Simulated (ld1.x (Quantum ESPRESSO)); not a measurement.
# Promethium: generating and testing an ultrasoft potential

Task: generate the file, and judge it by its errors in other configurations, its logarithmic derivatives, its ghosts and its cutoff.

Program: ld1.x (Quantum ESPRESSO) 7.5. Reference atom: LDA (PW92), scalar-relativistic, spherical and spin-unpolarised. All values are calculated.

### 1 Settings

Typed settings, in words:

| Property | Result |
| --- | --- |
| element | promethium (Pm, Z = 61) |
| type | ultrasoft |
| frozen core | [Kr] |
| valence charge | 25 |
| reference configuration | 4d10 4f5 5s2 5p6 5d0 6s2 6p0 |
| partial waves | 5s (bound): rcut 1.85, rcutus 2.35 bohr; 6s (bound): rcut 1.85, rcutus 2.35 bohr; 5p (bound): rcut 2.20, rcutus 2.45 bohr; 6p (bound, empty): rcut 2.20, rcutus 2.45 bohr; 4d (bound): rcut 1.00, rcutus 1.30 bohr; 5d (bound, empty): rcut 1.00, rcutus 1.30 bohr; 4f (bound): rcut 0.70, rcutus 0.95 bohr; 4f channel at 0.9 Ry: rcut 0.70, rcutus 0.95 bohr |
| local potential | all-electron potential smoothed inside 1.95 bohr (lloc = -1) |
| core correction | not asked for |
| augmentation charge | PSQ, inside the norm-conserving radii |

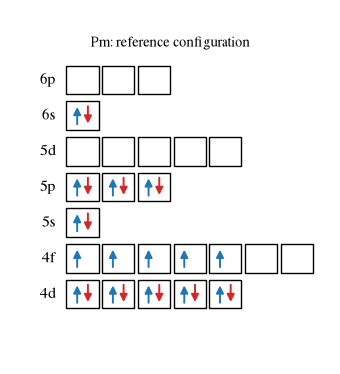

The outer shells as boxes. The arrows follow Hund's rule for the drawing; the calculation itself is spin-unpolarised.

An earlier all-electron run gives the scale for the radii.

All-electron outer shells of the reference configuration (LDA (PW92), scalar-relativistic, ld1.x):

```
shell  level (eV)  outermost node (bohr)  outermost maximum (bohr)
   4s     -316.54                   0.31                      0.55
   4p     -236.17                   0.31                      0.58
   4d     -122.64                   0.29                      0.60
   5s      -41.99                   0.70                      1.29
   5p      -22.76                   0.75                      1.46
   6s       -3.68                   1.73                      3.68
   4f       -2.35                      –                      0.64
   5d       -1.95                   0.86                      2.23
   6p       -1.27                   2.09                      5.02
```

### 2 Generating the potential

Pm.in reads:

```
 &input
   title='Pm', zed=61., rel=1, dft='PW', iswitch=3,
   config='[Xe] 4f5 5d0 6s2 6p0',
   nld=4, rlderiv=2.65, eminld=-11.0, emaxld=5.0, deld=0.04
 /
 &inputp
   pseudotype=3, tm=.true., lloc=-1, rcloc=1.95,
   nlcc=.false.,
   which_augfun='PSQ', rmatch_augfun_nc=.true.,
   file_pseudopw='Pm.UPF', file_wfcaegen='ae.wfc', file_wfcncgen='nc.wfc', file_beta='beta', file_chi='chi', file_wfcusgen='us.wfc'
 /
8
5S  1  0   2.00   0.00  1.85  2.35  0.0
6S  2  0   2.00   0.00  1.85  2.35  0.0
5P  2  1   6.00   0.00  2.20  2.45  0.0
6P  3  1   0.00   0.00  2.20  2.45  0.0
4D  3  2  10.00   0.00  1.00  1.30  0.0
5D  4  2   0.00   0.00  1.00  1.30  0.0
4F  4  3   5.00   0.00  0.70  0.95  0.0
4F  4  3   0.00   0.90  0.70  0.95  0.0
 &test
   configts(1)='4d10 4f5 5s2 5p6 5d0 6s2 6p0'
 /
```

On the command line:

```
ld1.x < Pm.in > Pm.out
```

Output in Pm.out (without the banner and most projector matrices):

```text
     Program LD1 v.7.5
     --------------------------- All-electron run ----------------------------

     Pm
     scalar relativistic calculation

     atomic number is 61.00
     dft =PW   lsd =0 sic =0 latt =0  beta=0.20 tr2=1.0E-14
     Exchange-correlation= PW
                           (   1   4   0   0   0   0   0)
     mesh =1259 r(mesh) = 100.89962 a.u. xmin = -7.00 dx = 0.01250
     1 Ry =  13.60569312 eV, c = 137.03599908

     n l     nl                  e(Ry)          e(Ha)          e(eV)
     1 0     1S 1( 2.00)     -3305.9818     -1652.9909    -44980.1742
     2 0     2S 1( 2.00)      -537.5884      -268.7942     -7314.2626
     2 1     2P 1( 6.00)      -480.3005      -240.1503     -6534.8215
     3 0     3S 1( 2.00)      -117.1905       -58.5952     -1594.4576
     3 1     3P 1( 6.00)       -99.2018       -49.6009     -1349.7099
     4 0     4S 1( 2.00)       -23.2650       -11.6325      -316.5366
     4 1     4P 1( 6.00)       -17.3579        -8.6789      -236.1659
     3 2     3D 1(10.00)       -74.4882       -37.2441     -1013.4630
     5 0     5S 1( 2.00)        -3.0863        -1.5431       -41.9908
     5 1     5P 1( 6.00)        -1.6725        -0.8362       -22.7553
     4 2     4D 1(10.00)        -9.0138        -4.5069      -122.6390
     4 3     4F 1( 5.00)        -0.1724        -0.0862        -2.3452
     5 2     5D 1( 0.00)        -0.1432        -0.0716        -1.9480
     6 0     6S 1( 2.00)        -0.2703        -0.1352        -3.6781
     6 1     6P 1( 0.00)        -0.0931        -0.0465        -1.2661

     final scf error:  7.6E-15 reached in  28 iterations

     Etot =  -20027.031675 Ry,  -10013.515838 Ha, -272481.647137 eV

     Ekin =   21356.967900 Ry,   10678.483950 Ha,  290576.351282 eV
     Encl =  -48710.884856 Ry,  -24355.442428 Ha, -662745.351103 eV
     Eh   =    7769.987543 Ry,    3884.993771 Ha,  105716.066078 eV
     Exc  =    -443.102262 Ry,    -221.551131 Ha,   -6028.713394 eV

     normalization and overlap integrals

     s(1S/1S) =  1.000000  <r> =   0.0232  <r2> =    0.0007  r(max) =   0.0148
     s(2S/2S) =  1.000000  <r> =   0.0990  <r2> =    0.0116  r(max) =   0.0843
     s(2P/2P) =  1.000000  <r> =   0.0871  <r2> =    0.0093  r(max) =   0.0673
     s(3S/3S) =  1.000000  <r> =   0.2608  <r2> =    0.0777  r(max) =   0.2379
     s(3P/3P) =  1.000000  <r> =   0.2590  <r2> =    0.0777  r(max) =   0.2350
     s(4S/4S) =  1.000000  <r> =   0.5932  <r2> =    0.3972  r(max) =   0.5497
     s(4P/4P) =  1.000000  <r> =   0.6282  <r2> =    0.4489  r(max) =   0.5779
     s(3D/3D) =  1.000000  <r> =   0.2363  <r2> =    0.0657  r(max) =   0.1924
     s(5S/5S) =  1.000000  <r> =   1.4389  <r2> =    2.3320  r(max) =   1.2861
     s(5P/5P) =  1.000000  <r> =   1.6957  <r2> =    3.2751  r(max) =   1.4574
     s(4D/4D) =  1.000000  <r> =   0.6887  <r2> =    0.5507  r(max) =   0.6000
     s(4F/4F) =  1.000001  <r> =   1.0667  <r2> =    1.6213  r(max) =   0.6387
     s(5D/5D) =  1.000000  <r> =   3.2826  <r2> =   13.4367  r(max) =   2.2292
     s(6S/6S) =  1.000000  <r> =   4.3168  <r2> =   21.1722  r(max) =   3.6753
     s(6P/6P) =  1.000000  <r> =   5.9968  <r2> =   41.2479  r(max) =   5.0235

     ------------------------ End of All-electron run ------------------------

     --------------------- Generating US pseudopotential ---------------------

      Generating local potential from pseudized AE potential:
      Matching radius rcloc =   1.9500

      Local pseudo, rcloc= 1.943 Estimated cut-off energy=     6.60 Ry
      Wfc-us  5S rcutus= 2.373  Estimated cut-off energy=     9.86 Ry
      Wfc-us  6S rcutus= 2.373  Estimated cut-off energy=    19.93 Ry
      Wfc-us  5P rcutus= 2.433  Estimated cut-off energy=    14.16 Ry
      Wfc-us  6P rcutus= 2.433  Estimated cut-off energy=    25.17 Ry
      Wfc-us  4D rcutus= 1.302  Estimated cut-off energy=    73.44 Ry
      Wfc-us  5D rcutus= 1.302  Estimated cut-off energy=    59.77 Ry
      Wfc-us  4F rcutus= 0.941  Estimated cut-off energy=   175.28 Ry
      Wfc-us  4F rcutus= 0.941  Estimated cut-off energy=   179.75 Ry

     Q pseudized with Bessel functions
     Expected ecutrho=    1134.3480 due to l1=  3   l2=  3

     ------------------- End of pseudopotential generation -------------------

     [... the all-electron block is printed once more ...]


     Computing logarithmic derivative in   2.63899
     Computing logarithmic derivative in   2.63899
     Computing the partial wave expansion
     R is outside the sphere for l=    0 j= 0.00
     R is outside the sphere for l=    0 j= 0.00
     R is outside the sphere for l=    1 j= 0.00
     R is outside the sphere for l=    1 j= 0.00
     R is outside the sphere for l=    2 j= 0.00
     R is outside the sphere for l=    2 j= 0.00
     R is outside the sphere for l=    3 j= 0.00
     R is outside the sphere for l=    3 j= 0.00

     ---------------------- Testing the pseudopotential ----------------------

     Pm
     scalar relativistic calculation

     atomic number is 61.00   valence charge is 25.00
     dft =PW   lsd =0 sic =0 latt =0  beta=0.20 tr2=1.0E-14
     mesh =1259 r(mesh) = 100.89962 xmin = -7.00 dx = 0.01250

     n l     nl             e AE (Ry)        e PS (Ry)    De AE-PS (Ry)
     3 2     4D   1(10.00)       -9.01380       -9.01376       -0.00004
     4 3     4F   1( 5.00)       -0.17237       -0.17234       -0.00003
     1 0     5S   1( 2.00)       -3.08627       -3.08624       -0.00003
     2 1     5P   1( 6.00)       -1.67248       -1.67246       -0.00002
     4 2     5D   1( 0.00)       -0.14317       -0.14316       -0.00001
     2 0     6S   1( 2.00)       -0.27034       -0.27033       -0.00001
     3 1     6P   1( 0.00)       -0.09306       -0.09306       -0.00000

     eps = 4.8E-15  iter =  9

     Etot =  -20027.031675 Ry,  -10013.515838 Ha, -272481.647137 eV
     Etotps =  -574.795908 Ry,    -287.397954 Ha,   -7820.496735 eV

     Ekin =     157.721057 Ry,      78.860528 Ha,    2145.904297 eV
     Encl =   -1098.940213 Ry,    -549.470107 Ha,  -14951.843299 eV
     Ehrt =     480.505525 Ry,     240.252763 Ha,    6537.610718 eV
     Ecxc =     -42.592144 Ry,     -21.296072 Ha,    -579.495637 eV
     Epseu=     -71.490133 Ry,     -35.745067 Ha,    -972.672813 eV

     ---------------------- End of pseudopotential test ----------------------
```

It took 2.5 s on 1 thread of Neoverse-V2, shared host. (Generation and the later configuration tests together.)

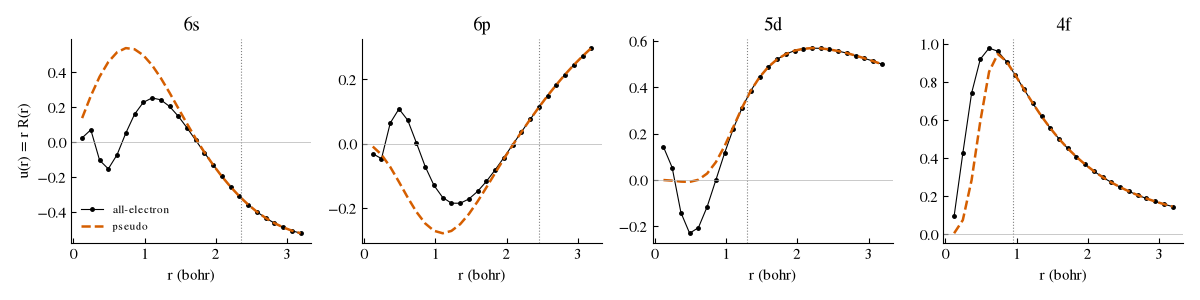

Bound waves of the atom and their pseudo partners (6s, 6p, 5d, 4f), with the matching radii dotted. The curves join 26 sampled radii, too few to resolve the innermost nodes.

(Continued in part 2 of 2.)
